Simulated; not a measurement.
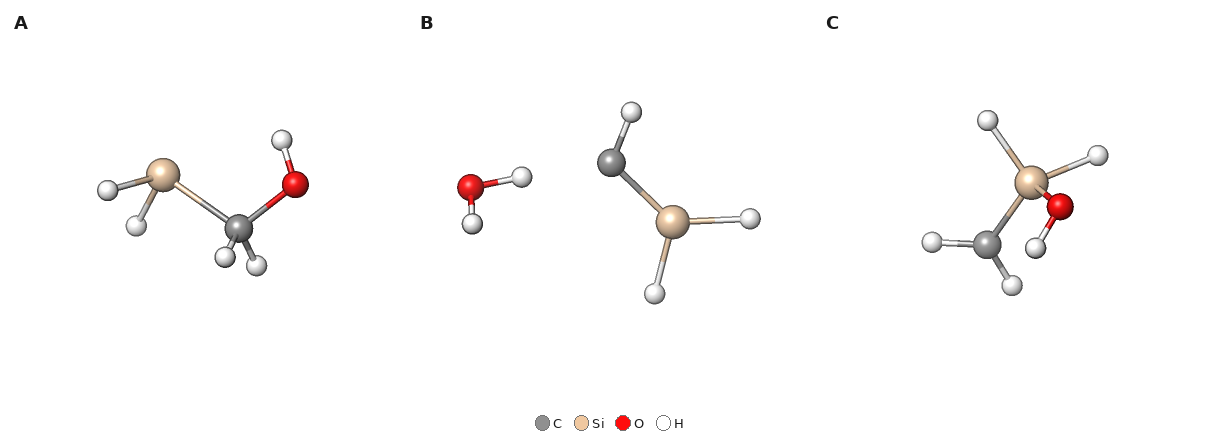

3 stationary structures of one formula. State: charge −1, singlet. Geometries: PBE0-D4/def2-TZVPD. Electronic energies: PBE0-D4/def2-TZVPD, without zero-point energy. No frequency run is at hand to confirm each as a minimum. Each is one conformer, not always the lowest.

> Rank them by energy, lowest first.

C is lowest; A lies 1.285 eV above it, B lies 2.767 eV above it (C1).

Timing: 3 timed runs behind this (PBE0-D4/def2-TZVPD; inputs of 8 atoms) took 15 to 44 s of wall time each, on 2 threads of Intel Xeon 6975P-C. The hosts were shared with other jobs. The program was a development build.
